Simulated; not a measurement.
Single-point calculation, with input and output: C3H4Zn

The run: single-point calculation of C3H4Zn (ZnMe(CCH)). Method and program: RKS SPW92 (LDA)/def2-TZVP.

Figures and captions count atoms from 1; the log counts them from 0 in places.

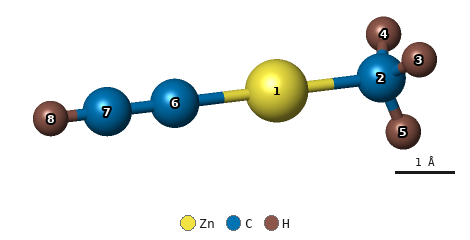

**Figure 1.** The input geometry (ball-and-stick view, seen at a tilt; atoms are numbered from 1 in the order of the input). Sticks mark near contacts. Bond lengths as drawn: C–C 1.22 Å, C–H 1.02 to 1.07 Å and C–Zn 1.85 to 1.89 Å.

### The input
```yaml
crystal:
  periodic: [false, false, false]
  atoms:
    - { symbol: Zn, position_ang: [-0.000395, -0.000813, 0.038871] }
    - { symbol: C, position_ang: [-0.004761, -0.017809, 1.931649] }
    - { symbol: H, position_ang: [-0.824244, 0.549251, 2.313737] }
    - { symbol: H, position_ang: [0.897716, 0.402519, 2.316305] }
    - { symbol: H, position_ang: [-0.090309, -1.015338, 2.301454] }
    - { symbol: C, position_ang: [0.004174, 0.016165, -1.806632] }
    - { symbol: C, position_ang: [0.007494, 0.027949, -3.02888] }
    - { symbol: H, position_ang: [0.010278, 0.037903, -4.052602] }
basis:
  gaussian: { orbitals: def2-TZVP }
hamiltonian:
  xc: lda
output:
  forces: true
```

Run as:
```bash
dft run input.yaml --threads 1 --pin off --max-ram 2560MiB --backend cpu --events-out ev --progress --plain --runs-dir out
```

### Output
```
Engine: dft, x86_64-unknown-linux-gnu
Functional definition: SPW92
  exchange = slater_x
  correlation = pw_c
1176 factors; their error is unknown
mean field evaluation 1: about -51461.2187 eV, gradient 1.3e2 eV
mean field evaluation 2: about -51350.0120 eV, gradient 2.7e2 eV
mean field evaluation 4: about -51480.5624 eV, gradient 5.0e1 eV
mean field evaluation 8: about -51486.5812 eV, gradient 5.4e-1 eV
mean field evaluation 16: about -51486.5553 eV, gradient 2.2e-4 eV
mean field -51486.55527457 eV, -1892.0960074998 hartree, gradient 1.4e-5 eV, S^2 0.000000; 0 other end points of the search recorded, 0 dependent functions left out
the calculation of the forces begins
reference -51486.55531436 eV, -1892.0960089623 hartree; 26, 26 occupied and 139, 139 virtual orbitals, 1176 factors
Total energy: -51486.55531436 eV, -1892.0960089623 hartree
Atom 0 at    -0.000395    -0.000813     0.038871 Å, force    -0.000008    -0.000467     0.054963 eV/Å
Atom 1 at    -0.004761    -0.017809     1.931649 Å, force     0.002513     0.009855    -1.189073 eV/Å
Atom 2 at    -0.824244     0.549251     2.313737 Å, force    -0.923889     0.639661     0.393701 eV/Å
Atom 3 at     0.897716     0.402519     2.316305 Å, force     1.017652     0.474255     0.396654 eV/Å
Atom 4 at    -0.090309    -1.015338     2.301454 Å, force    -0.096334    -1.123701     0.379524 eV/Å
Atom 5 at     0.004174     0.016165    -1.806632 Å, force     0.002105     0.007348    -0.739241 eV/Å
Atom 6 at     0.007494     0.027949    -3.028880 Å, force    -0.008264    -0.029173     3.011557 eV/Å
Atom 7 at     0.010278     0.037903    -4.052602 Å, force     0.006225     0.022223    -2.308086 eV/Å
Dipole moment:    -0.000263    -0.001001     0.118470 e Å
```

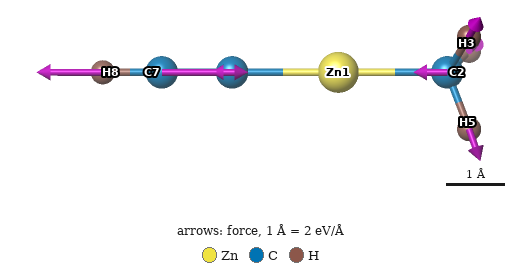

**Figure 2.** Forces on the atoms as pink arrows (ball-and-stick view, seen on its broad side; atoms are numbered from 1 in the order of the input); the smallest are left out. The largest act on C7 (3.01 eV/Å); H8 (2.31 eV/Å); H3, H4, H5 (1.19 eV/Å); C2 (1.19 eV/Å). The geometry is not a stationary point of this energy.

### Summary

```tsv
quantity	value
outcome	converged
total energy	−51486.5553 eV
mean-field energy	−51486.5553 eV
largest force (length of the vector)	3.012 eV/Å
hardware	1 thread of Intel Xeon (Granite Rapids), 32 GiB of memory available, shared host
wall time	2 s
peak memory	0.19 GiB
```
